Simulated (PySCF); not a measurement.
# CoH₁₀O₅ (+3): ligand-field states, spin distribution

Wanted: ligand-field states, spin distribution for CoH₁₀O₅ (+3).

Programs: PySCF 2.14.0, with routines of our own; each step states its level. All values are computed. Atoms count from 0.

### Step 1. The system as given

16 atoms, charge 3, states of the metal's open shell are computed; geometry from: model start, shaken.

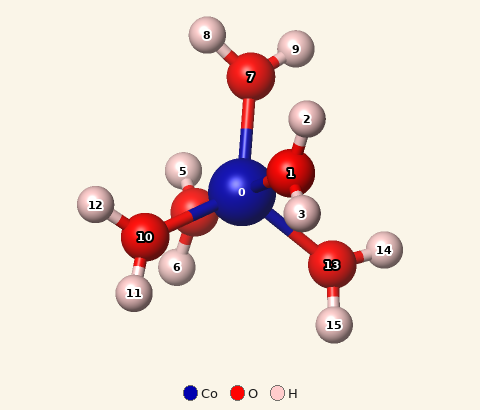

The starting geometry (cobalt blue, oxygen red, hydrogen pink); sticks join atoms by distance alone.

### Step 2. Geometry optimisation at PBE0-D3(BJ)/def2-SVP

Job settings and geometry (Å):

```
{"job": {"xc": "PBE0", "basis": "def2-SVP", "d3": "d3bj", "grid": 1, "maxiter": 45, "solvent": "water", "kind": "geom"}, "charge": 3, "metal": "Co", "open_shell": "d6"}
Co     0.000020     0.004480    -0.004110
O     -0.013360    -0.006820     1.895130
H      0.775900     0.020100     2.477620
H     -0.784310     0.007350     2.490350
O      0.001580    -0.013960    -1.910440
H      0.785430    -0.020160    -2.491860
H     -0.803520    -0.019340    -2.512630
O      1.906470    -0.019010     0.004070
H      2.487350     0.772200    -0.037750
H      2.476920    -0.775730     0.001700
O     -0.977950     1.646940    -0.014680
H     -1.925800     1.780490    -0.012110
H     -0.571820     2.552840    -0.008750
O     -0.956680    -1.652450     0.000960
H     -0.589710    -2.538430     0.020380
H     -1.936880    -1.751680     0.001790
```

The run is started by

```console
OMP_NUM_THREADS=1 python lf_run.py task.json out
```

One launch serves the whole session: the jobs run in the order shown.

The log of the run:

```text
step   0  E = -1763.32315440  max force = 0.031867
step   1  E = -1763.33395188  max force = 0.010349
step   2  E = -1763.34064716  max force = 0.012033
step   3  E = -1763.34737292  max force = 0.014553
step   4  E = -1763.34765515  max force = 0.013561
step   5  E = -1763.35172926  max force = 0.008431
step   6  E = -1763.35402100  max force = 0.007830
step   7  E = -1763.35708208  max force = 0.008762
step   8  E = -1763.35959635  max force = 0.006252
step   9  E = -1763.36131421  max force = 0.004845
step  10  E = -1763.36289492  max force = 0.002813
step  11  E = -1763.36307843  max force = 0.002322
step  12  E = -1763.36317979  max force = 0.001077
step  13  E = -1763.36324075  max force = 0.001378
step  14  E = -1763.36328063  max force = 0.001243
step  15  E = -1763.36336713  max force = 0.001456
step  16  E = -1763.36345511  max force = 0.001638
step  17  E = -1763.36351138  max force = 0.001349
step  18  E = -1763.36354942  max force = 0.001174
step  19  E = -1763.36357123  max force = 0.000859
step  20  E = -1763.36358488  max force = 0.000651
step  21  E = -1763.36359489  max force = 0.000441
optimisation converged
```

Wall time 15 min (1 thread of Intel Xeon Platinum 8124M at 3.00GHz, shared host); peak memory 1.4 GiB.

Along the way:

| step | energy from step 0 (eV) | largest force component (eV/Å) |
| --- | --- | --- |
| 0 | 0.0000 | 1.6387 |
| 1 | -0.2938 | 0.5322 |
| 2 | -0.4760 | 0.6188 |
| 3 | -0.6590 | 0.7483 |
| 4 | -0.6667 | 0.6973 |
| 5 | -0.7776 | 0.4335 |
| 6 | -0.8399 | 0.4026 |
| 7 | -0.9232 | 0.4506 |
| 8 | -0.9916 | 0.3215 |
| 9 | -1.0384 | 0.2491 |
| 10 | -1.0814 | 0.1447 |
| 11 | -1.0864 | 0.1194 |
| 12 | -1.0891 | 0.0554 |
| 13 | -1.0908 | 0.0709 |
| 14 | -1.0919 | 0.0639 |
| 15 | -1.0942 | 0.0749 |
| 16 | -1.0966 | 0.0842 |
| 17 | -1.0982 | 0.0694 |
| 18 | -1.0992 | 0.0604 |
| 19 | -1.0998 | 0.0442 |
| 20 | -1.1002 | 0.0335 |
| 21 | -1.1004 | 0.0227 |

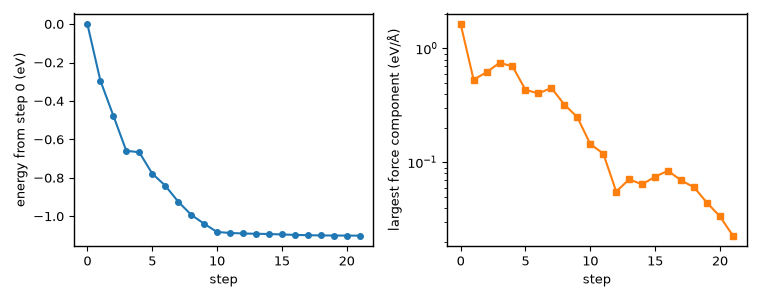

Energy and force, step by step.

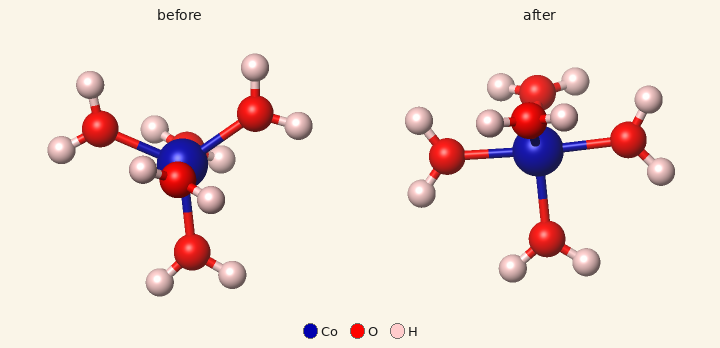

The geometry before (left) and after (right).

Distances of close pairs at the start and the end, largest changes first:

| bond | before (Å) | after (Å) | change (Å) |
| --- | --- | --- | --- |
| Co0–O7 | 1.907 | 1.946 | +0.040 |
| Co0–O10 | 1.912 | 1.943 | +0.032 |
| O4–H6 | 1.005 | 0.977 | -0.029 |
| O7–H9 | 0.948 | 0.975 | +0.028 |
| Co0–O1 | 1.899 | 1.920 | +0.020 |
| O10–H11 | 0.957 | 0.975 | +0.018 |
| O13–H14 | 0.959 | 0.976 | +0.017 |
| O10–H12 | 0.993 | 0.976 | -0.017 |

Where it ended (Å):

```
Co   -0.0035    0.0170   -0.0044
O     0.4651    0.8629    1.6541
H     1.2138    0.5674    2.2072
H    -0.1832    1.3292    2.2161
O     0.4791    0.8259   -1.6747
H     1.2317    0.5194   -2.2166
H    -0.1594    1.2931   -2.2470
O     1.7153   -0.8953    0.0219
H     2.5768   -0.4361    0.0211
H     1.8901   -1.8548    0.0174
O    -1.6659    1.0237   -0.0107
H    -2.5792    0.6811   -0.0253
H    -1.7101    1.9988   -0.0153
O    -0.9458   -1.6473   -0.0139
H    -0.5369   -2.5333   -0.0124
H    -1.9142   -1.7648   -0.0178
```

| at the end point | value |
| --- | --- |
| point group (found at 0.08 Å tolerance) | C2v |
| rotational constants (GHz, main isotopes) | 2.343, 1.967, 1.949 |
| ⟨S²⟩ | 6.007 |

### Step 3. Ligand-field states: state-averaged CASSCF in water

Job settings and geometry (Å):

```
{"job": {"kind": "lf", "basis": {"metal": "x2c-TZVPall", "ligand": "x2c-SVPall"}, "nevpt": true, "solvent": "water"}, "charge": 3, "metal": "Co", "open_shell": "d6"}
Co     0.000000     0.000000     0.000000
O     -0.964338     1.658747    -0.000000
H     -1.397727     2.022758     0.795702
H     -1.397727     2.022758    -0.795702
O      1.918686    -0.005749     0.000000
H      2.450625    -0.199064     0.795702
H      2.450625    -0.199064    -0.795702
O      0.027490     0.047615     1.944006
H      0.440188     0.762437     2.465123
H     -0.346730    -0.600561     2.569373
O      0.027490     0.047615    -1.944006
H     -0.346730    -0.600561    -2.569373
H      0.440188     0.762437    -2.465123
O     -0.956236    -1.656268    -0.000000
H     -1.243474    -2.153784     0.788557
H     -1.243474    -2.153784    -0.788557
```

Level: state-averaged CASSCF of the metal d shell, SC-NEVPT2 on the averaged canonical orbitals, state-interaction spin-orbit coupling.

The log of the run:

```text
basis functions 168, electrons 74, active (6e, 5o)
stage 1: DIIS on the effective Fock matrix, level shift 0.30
cycle   1  E = -1770.6770043681  dE = -1.771e+03  max|g| = 6.909e-01
cycle   2  E = -1771.3621356029  dE = -6.851e-01  max|g| = 2.263e-01
cycle   3  E = -1771.2372928966  dE =  1.248e-01  max|g| = 3.313e-01
cycle   4  E = -1771.3438934445  dE = -1.066e-01  max|g| = 1.807e-01
cycle   5  E = -1771.3434532655  dE =  4.402e-04  max|g| = 2.429e-01
cycle   6  E = -1771.1230997671  dE =  2.204e-01  max|g| = 4.650e-01
cycle   7  E = -1770.8298923862  dE =  2.932e-01  max|g| = 6.105e-01
cycle   8  E = -1770.7658499649  dE =  6.404e-02  max|g| = 6.193e-01
cycle   9  E = -1770.7453471871  dE =  2.050e-02  max|g| = 6.399e-01
cycle  10  E = -1770.7161119273  dE =  2.924e-02  max|g| = 6.521e-01
cycle  11  E = -1770.6758111587  dE =  4.030e-02  max|g| = 6.766e-01
cycle  12  E = -1770.6204472812  dE =  5.536e-02  max|g| = 7.003e-01
cycle  13  E = -1770.5680503392  dE =  5.240e-02  max|g| = 7.199e-01
cycle  14  E = -1770.0375558459  dE =  5.305e-01  max|g| = 8.855e-01
cycle  15  E = -1770.1250877923  dE = -8.753e-02  max|g| = 8.509e-01
stage 2: quasi-Newton rotations from the point of smallest gradient
cycle  17  E = -1771.4336717484  dE = -8.978e-02  max|g| = 5.234e-02
cycle  18  E = -1771.4339341871  dE = -2.624e-04  max|g| = 9.463e-02
cycle  19  E = -1771.4407226265  dE = -6.788e-03  max|g| = 9.067e-03
cycle  20  E = -1771.4407817926  dE = -5.917e-05  max|g| = 2.226e-03
cycle  21  E = -1771.4407894216  dE = -7.629e-06  max|g| = 8.102e-04
cycle  22  E = -1771.4407900225  dE = -6.009e-07  max|g| = 1.969e-04
cycle  23  E = -1771.4407900532  dE = -3.066e-08  max|g| = 3.678e-05
cycle  24  E = -1771.4407900563  dE = -3.073e-09  max|g| = 2.667e-05
cycle  25  E = -1771.4407900567  dE = -4.211e-10  max|g| = 3.903e-06
converged average energy = -1771.4407900567

 mult deg   label        CASSCF/cm-1   NEVPT2/cm-1
   5   1   5B1                 0.0           0.0
   5   1   5A2              1776.3        3065.9
   3   1   3B2             13769.4        7584.0
   5   1   5B2              5573.0        8636.3
   5   1   5A1              5855.9        9240.6
   3   1   3A2             20465.1       16802.4
   3   1   3B1             20555.5       17240.1
   1   1   1A1             24192.3       17931.3
   1   1   1B2             24229.6       18036.0
   5   1   5A1             12985.9       18325.8
   3   1   3B1             20873.9       18332.6
   3   1   3A2             21362.4       19077.2
   1   1   1A1             27153.2       20825.0
   3   1   3A2             23655.1       22918.8
   3   1   3B1             23678.9       22983.7
   3   1   3B2             25292.7       23192.1
   3   1   3A1             25659.0       23897.6
   3   1   3B1             26599.1       23960.5
   3   1   3A2             27186.6       24941.8
   3   1   3A2             29334.6       28105.1
   3   1   3B1             29581.0       28208.0
   3   1   3B1             30582.7       29535.4
   1   1   1A2             32666.1       29855.1
   1   1   1B1             33529.1       30108.0
   3   1   3A2             31160.6       30651.1
   1   1   1B1             32750.9       30721.8
   1   1   1A2             33675.1       30941.8
   3   1   3B2             31408.6       32597.9
   3   1   3B2             31801.6       32758.7
   3   1   3A1             31575.4       33180.5
   3   1   3A1             32352.6       33589.4
   3   1   3B2             32214.2       33616.6
   1   1   1A2             35308.9       34453.4
   1   1   1B1             35330.3       34476.5
   3   1   3B1             38024.0       35109.1
   3   1   3A2             38417.5       35621.6
   3   1   3B2             35713.6       36361.4
   3   1   3A1             35711.5       36510.8
   3   1   3B2             36658.7       37382.4
   1   1   1B2             38473.2       37532.0
   1   1   1A1             38765.5       38039.3
   1   1   1A2             42481.1       38636.4
   1   1   1B1             42464.0       39258.9
   3   1   3A1             38554.5       40013.8
   3   1   3A1             40049.2       42902.4
   3   1   3B2             40096.4       42994.8
   1   1   1A1             43490.5       44272.1
   1   1   1B2             43564.1       44642.4
   3   1   3B1             41218.5       45021.8
   3   1   3B2             45209.6       45123.3
   1   1   1A1             44631.2       45231.1
   3   1   3A2             41425.0       45392.6
   3   1   3A1             45454.2       45565.4
   1   1   1A2             47356.6       46001.7
   1   1   1B2             45561.6       46080.5
   1   1   1B1             47860.5       46402.7
   1   1   1A1             45641.2       46493.6
   1   1   1B2             51569.0       47446.2
   1   1   1B1             48859.4       47717.9
   1   1   1A1             51760.6       47766.9

spin-orbit levels / cm-1
      0.00  x1  5B1 0.99
      4.50  x1  5B1 0.99
     15.57  x1  5B1 0.99
     38.61  x1  5B1 0.99
     39.71  x1  5B1 0.99
   3054.83  x1  5A2 0.99
   3055.66  x1  5A2 0.99
   3104.27  x1  5A2 0.98
   3111.22  x1  5A2 0.99
   3124.89  x1  5A2 0.99
   7610.81  x1  3B2 0.98
   7714.22  x1  3B2 0.98
   7719.20  x1  3B2 0.98
   8327.00  x1  5B2 0.73 5A1 0.26
   8327.06  x1  5B2 0.73 5A1 0.26
   8583.10  x1  5B2 0.87 5A1 0.13
   8587.59  x1  5B2 0.86 5A1 0.13
   8703.05  x1  5B2 0.99
   9304.66  x1  5A1 1.00
   9398.27  x1  5A1 0.86 5B2 0.13
   9399.36  x1  5A1 0.87 5B2 0.13
   9584.10  x1  5A1 0.73 5B2 0.26
   9584.30  x1  5A1 0.73 5B2 0.26
  16302.45  x1  3A2 0.56 3B1 0.27 1A1 0.14
  16318.22  x1  3A2 0.55 3B1 0.29 1B2 0.13
  16894.29  x1  3A2 0.99
  17319.43  x1  3B1 0.98
  17602.09  x1  3B1 0.56 3A2 0.37
  17611.05  x1  3B1 0.51 3A2 0.42 1B2 0.05
  17821.38  x1  1A1 0.35 3B1 0.34 5A1 0.10
```

Wall time 23 s (1 thread of Intel Xeon Platinum 8124M at 3.00GHz, shared host); peak memory 0.65 GiB.

In short:

| quantity | value |
| --- | --- |
| spin-orbit constant ζ | 552 cm⁻¹ |

Powder susceptibility:

| T (K) | χT (cm³ K/mol) | μ(eff) |
| --- | --- | --- |
| 2 | 1.301 | 3.23 |
| 5 | 2.188 | 4.18 |
| 10 | 2.655 | 4.61 |
| 20 | 2.962 | 4.87 |
| 30 | 3.072 | 4.96 |
| 50 | 3.148 | 5.02 |
| 75 | 3.176 | 5.04 |
| 100 | 3.188 | 5.05 |
| 150 | 3.199 | 5.06 |
| 200 | 3.207 | 5.06 |
| 250 | 3.213 | 5.07 |
| 300 | 3.219 | 5.07 |

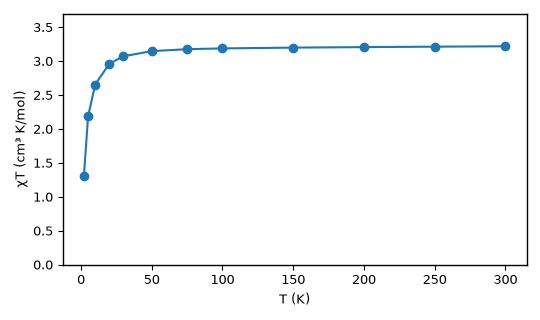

χT against temperature.

Orbitals, density, ELF and potential are computed afterwards from the orbital file.

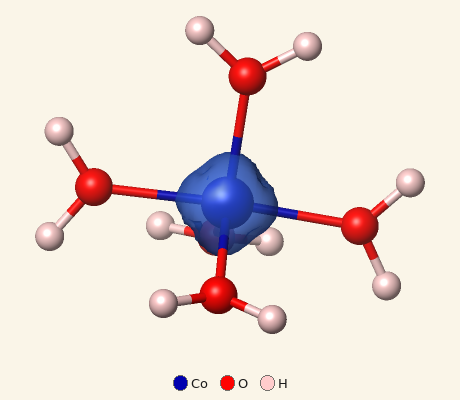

Spin density at ±0.4 e/Å³ (alpha excess blue, beta excess red).

In these pictures sticks join atoms by distance alone, so bonds to metals can be missing or extra.

### Step 4. Spin distribution: unrestricted DFT, spin states

The job, as its differences from that of step 3:

```diff
@@ -1,2 +1,2 @@
-{"job": {"kind": "lf", "basis": {"metal": "x2c-TZVPall", "ligand": "x2c-SVPall"}, "nevpt": true, "solvent": "water"}, "charge": 3, "metal": "Co", "open_shell": "d6"}
+{"job": {"kind": "spin", "xc": "BP86"}, "charge": 3, "metal": "Co", "open_shell": "d6"}
 Co     0.000000     0.000000     0.000000
```

With the program's defaults for keys left out, this is: unrestricted DFT energies of the spin multiplicities at one geometry, beside CASSCF and NEVPT2 of the metal shell.

The log of the run:

```text
multiplicity 5
final grid: 123056 points
cycle   1  E = -1773.3288227017  dE =  1.756e+00  |g| = 2.648e+00  |ddm| = 1.428e+00
cycle   2  E = -1751.8828651483  dE =  2.145e+01  |g| = 6.429e+00  |ddm| = 5.375e+00
cycle   3  E = -1773.6909551161  dE = -2.181e+01  |g| = 2.275e+00  |ddm| = 5.322e+00
cycle   4  E = -1772.8529165190  dE =  8.380e-01  |g| = 2.568e+00  |ddm| = 1.567e+00
cycle   5  E = -1775.0755614316  dE = -2.223e+00  |g| = 6.846e-01  |ddm| = 1.499e+00
cycle   6  E = -1775.0773001805  dE = -1.739e-03  |g| = 6.163e-01  |ddm| = 6.246e-01
cycle   7  E = -1775.1993431844  dE = -1.220e-01  |g| = 2.244e-01  |ddm| = 3.291e-01
cycle   8  E = -1775.2099680691  dE = -1.062e-02  |g| = 1.116e-01  |ddm| = 1.545e-01
cycle   9  E = -1775.2143200637  dE = -4.352e-03  |g| = 2.995e-02  |ddm| = 9.252e-02
cycle  10  E = -1775.2146849691  dE = -3.649e-04  |g| = 7.463e-03  |ddm| = 2.512e-02
cycle  11  E = -1775.2146989720  dE = -1.400e-05  |g| = 2.282e-03  |ddm| = 2.602e-03
cycle  12  E = -1775.2147004039  dE = -1.432e-06  |g| = 5.584e-04  |ddm| = 1.294e-03
cycle  13  E = -1775.2147004701  dE = -6.620e-08  |g| = 3.979e-04  |ddm| = 6.019e-04
converged SCF energy = -1775.2147004701
multiplicity 3
final grid: 123056 points
cycle   1  E = -1773.4032805640  dE =  1.663e+00  |g| = 2.590e+00  |ddm| = 1.526e+00
cycle   2  E = -1752.2360998666  dE =  2.117e+01  |g| = 6.336e+00  |ddm| = 5.151e+00
cycle   3  E = -1774.1614025619  dE = -2.193e+01  |g| = 1.949e+00  |ddm| = 5.077e+00
cycle   4  E = -1772.4113760804  dE =  1.750e+00  |g| = 2.829e+00  |ddm| = 1.801e+00
cycle   5  E = -1775.1205573071  dE = -2.709e+00  |g| = 4.337e-01  |ddm| = 1.665e+00
cycle   6  E = -1775.0191681012  dE =  1.014e-01  |g| = 7.097e-01  |ddm| = 7.931e-01
cycle   7  E = -1775.1985426178  dE = -1.794e-01  |g| = 1.514e-01  |ddm| = 4.288e-01
cycle   8  E = -1775.2066760308  dE = -8.133e-03  |g| = 6.876e-02  |ddm| = 1.151e-01
cycle   9  E = -1775.2073912746  dE = -7.152e-04  |g| = 4.876e-02  |ddm| = 4.043e-02
cycle  10  E = -1775.2080308926  dE = -6.396e-04  |g| = 1.773e-02  |ddm| = 2.074e-02
cycle  11  E = -1775.2080987896  dE = -6.790e-05  |g| = 8.870e-03  |ddm| = 1.393e-02
cycle  12  E = -1775.2081240514  dE = -2.526e-05  |g| = 3.572e-03  |ddm| = 7.082e-03
cycle  13  E = -1775.2081288678  dE = -4.816e-06  |g| = 4.553e-04  |ddm| = 2.764e-03
cycle  14  E = -1775.2081289398  dE = -7.201e-08  |g| = 3.373e-05  |ddm| = 2.908e-04
converged SCF energy = -1775.2081289398
multiplicity 1
final grid: 123056 points
cycle   1  E = -1772.2025918671  dE =  2.810e+00  |g| = 3.166e+00  |ddm| = 1.775e+00
cycle   2  E = -1749.1381583904  dE =  2.306e+01  |g| = 7.327e+00  |ddm| = 5.271e+00
cycle   3  E = -1774.8841753033  dE = -2.575e+01  |g| = 8.117e-01  |ddm| = 4.924e+00
cycle   4  E = -1774.4370454311  dE =  4.471e-01  |g| = 1.288e+00  |ddm| = 2.033e+00
cycle   5  E = -1775.1505802113  dE = -7.135e-01  |g| = 2.295e-01  |ddm| = 1.540e+00
cycle   6  E = -1775.1310171465  dE =  1.956e-02  |g| = 2.811e-01  |ddm| = 1.463e+00
cycle   7  E = -1775.1614088253  dE = -3.039e-02  |g| = 1.665e-01  |ddm| = 1.455e+00
cycle   8  E = -1775.1711701523  dE = -9.761e-03  |g| = 5.712e-02  |ddm| = 8.301e-02
cycle   9  E = -1775.1556385334  dE =  1.553e-02  |g| = 1.309e-01  |ddm| = 1.448e+00
cycle  10  E = -1775.1713090585  dE = -1.567e-02  |g| = 5.348e-02  |ddm| = 1.450e+00
cycle  11  E = -1775.1719609103  dE = -6.519e-04  |g| = 2.557e-02  |ddm| = 3.396e-01
cycle  12  E = -1775.1649408815  dE =  7.020e-03  |g| = 8.436e-02  |ddm| = 1.239e+00
cycle  13  E = -1775.1700094859  dE = -5.069e-03  |g| = 4.178e-02  |ddm| = 4.555e-01
cycle  14  E = -1775.1560880745  dE =  1.392e-02  |g| = 1.326e-01  |ddm| = 1.398e+00
cycle  15  E = -1775.1558971892  dE =  1.909e-04  |g| = 1.334e-01  |ddm| = 1.856e-02
cycle  16  E = -1775.1612611414  dE = -5.364e-03  |g| = 1.048e-01  |ddm| = 3.786e-01
cycle  17  E = -1775.1713154197  dE = -1.005e-02  |g| = 2.873e-02  |ddm| = 9.236e-01
cycle  18  E = -1775.1709001054  dE =  4.153e-04  |g| = 3.207e-02  |ddm| = 1.106e-01
cycle  19  E = -1775.1677360728  dE =  3.164e-03  |g| = 6.134e-02  |ddm| = 4.020e-01
cycle  20  E = -1775.1678408544  dE = -1.048e-04  |g| = 6.053e-02  |ddm| = 1.013e-02
cycle  21  E = -1775.1721036270  dE = -4.263e-03  |g| = 2.807e-02  |ddm| = 9.173e-01
cycle  22  E = -1775.1655422354  dE =  6.561e-03  |g| = 8.856e-02  |ddm| = 1.052e+00
cycle  23  E = -1775.1691602356  dE = -3.618e-03  |g| = 5.029e-02  |ddm| = 2.512e-01
cycle  24  E = -1775.1719655073  dE = -2.805e-03  |g| = 2.533e-02  |ddm| = 6.066e-01
cycle  25  E = -1775.1720948387  dE = -1.293e-04  |g| = 2.250e-02  |ddm| = 4.177e-01
cycle  26  E = -1775.1721501132  dE = -5.527e-05  |g| = 2.171e-02  |ddm| = 4.896e-02
cycle  27  E = -1775.1546243709  dE =  1.753e-02  |g| = 1.376e-01  |ddm| = 1.451e+00
cycle  28  E = -1775.1550192469  dE = -3.949e-04  |g| = 1.361e-01  |ddm| = 1.324e-01
cycle  29  E = -1775.1550369722  dE = -1.773e-05  |g| = 1.369e-01  |ddm| = 3.764e-02
cycle  30  E = -1775.1560899676  dE = -1.053e-03  |g| = 1.322e-01  |ddm| = 1.413e-01
cycle  31  E = -1775.1560798572  dE =  1.011e-05  |g| = 1.323e-01  |ddm| = 2.444e-03
cycle  32  E = -1775.1569337747  dE = -8.539e-04  |g| = 1.304e-01  |ddm| = 1.261e-01
cycle  33  E = -1775.1577810803  dE = -8.473e-04  |g| = 1.247e-01  |ddm| = 3.388e-02
cycle  34  E = -1775.1619878367  dE = -4.207e-03  |g| = 1.008e-01  |ddm| = 2.714e-01
cycle  35  E = -1775.1631705698  dE = -1.183e-03  |g| = 1.362e-01  |ddm| = 1.433e+00
cycle  36  E = -1775.1699005829  dE = -6.730e-03  |g| = 6.748e-02  |ddm| = 1.049e-01
cycle  37  E = -1775.1706318734  dE = -7.313e-04  |g| = 5.707e-02  |ddm| = 1.703e-01
cycle  38  E = -1775.1711802498  dE = -5.484e-04  |g| = 4.493e-02  |ddm| = 1.022e-01
cycle  39  E = -1775.1716197805  dE = -4.395e-04  |g| = 3.109e-02  |ddm| = 7.505e-02
cycle  40  E = -1775.1557129038  dE =  1.591e-02  |g| = 1.396e-01  |ddm| = 1.442e+00
SCF not converged, last energy = -1775.1557129038
restart with level shift 0.25
final grid: 123056 points
cycle   1  E = -1775.0963278332  dE = -8.354e-02  |g| = 5.588e-01  |ddm| = 6.473e-01
cycle   2  E = -1774.7704767934  dE =  3.259e-01  |g| = 1.388e+00  |ddm| = 6.777e-01
cycle   3  E = -1775.1170390305  dE = -3.466e-01  |g| = 4.202e-01  |ddm| = 2.920e-01
cycle   4  E = -1775.1700723926  dE = -5.303e-02  |g| = 5.387e-02  |ddm| = 1.577e-01
cycle   5  E = -1775.1720872580  dE = -2.015e-03  |g| = 2.465e-02  |ddm| = 4.827e-02
cycle   6  E = -1775.1723437618  dE = -2.565e-04  |g| = 7.226e-03  |ddm| = 2.041e-02
cycle   7  E = -1775.1723804889  dE = -3.673e-05  |g| = 4.126e-03  |ddm| = 8.062e-03
cycle   8  E = -1775.1723912624  dE = -1.077e-05  |g| = 2.858e-03  |ddm| = 4.219e-03
cycle   9  E = -1775.1723950467  dE = -3.784e-06  |g| = 1.217e-03  |ddm| = 2.128e-03
cycle  10  E = -1775.1723960371  dE = -9.904e-07  |g| = 3.513e-04  |ddm| = 1.109e-03
level shift removed, Fock matrix diagonalised once more
converged SCF energy = -1775.1723960371
```

Run time: 2 min. Hardware: 1 thread of Intel Xeon Platinum 8124M at 3.00GHz, shared host; peak memory 1 GiB.

(Part 1 of 3 ends here.)
